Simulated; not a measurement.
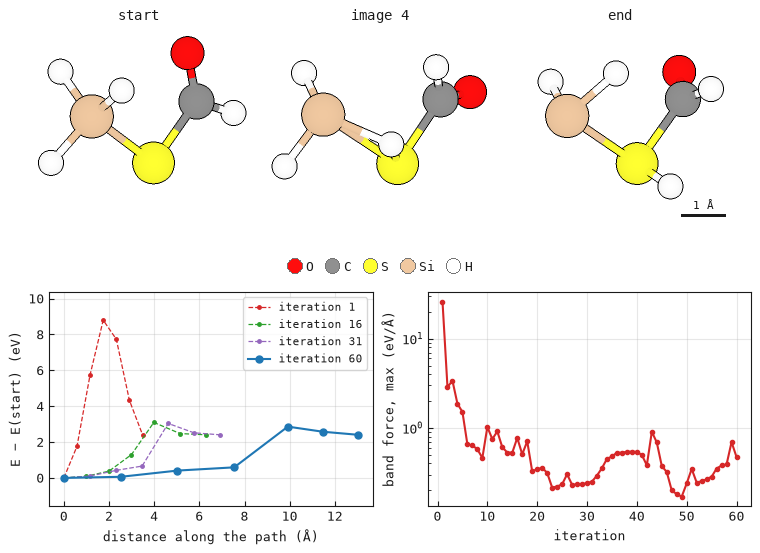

A search for the minimum-energy path of CH4OSSi by the nudged elastic band. Images are numbered from 0 (start) to 6 (end). The plot follows the band through its iterations. A ball-and-stick model, seen at a tilt.

All numbers below come from an electronic-structure code, RKS PBE0-D4/def2-SVP. Set-up: 5 movable images; climbing image; force threshold 0.05 eV/Å; iteration limit 60; starting path by straight interpolation.

### Judge this run.

The result isn't final. The band hadn't converged when the run stopped after 60 iterations. The largest component of the band force went from 26 to 0.47 eV/Å. The barrier read from it is provisional, though the highest image hardly moved in the last two iterations. The straight starting path can push atoms close together and costs iterations. The first iteration put the highest image at 8.80 eV. Forward barrier 2.86 eV, backward barrier 0.46 eV, with image 4 at the top; the reaction energy is +2.41 eV.

Cost: 9.5 min on 2 threads of Intel(R) Xeon(R) Platinum 8488C (Sapphire Rapids), with other jobs on the host, peak memory 0.2 GiB.
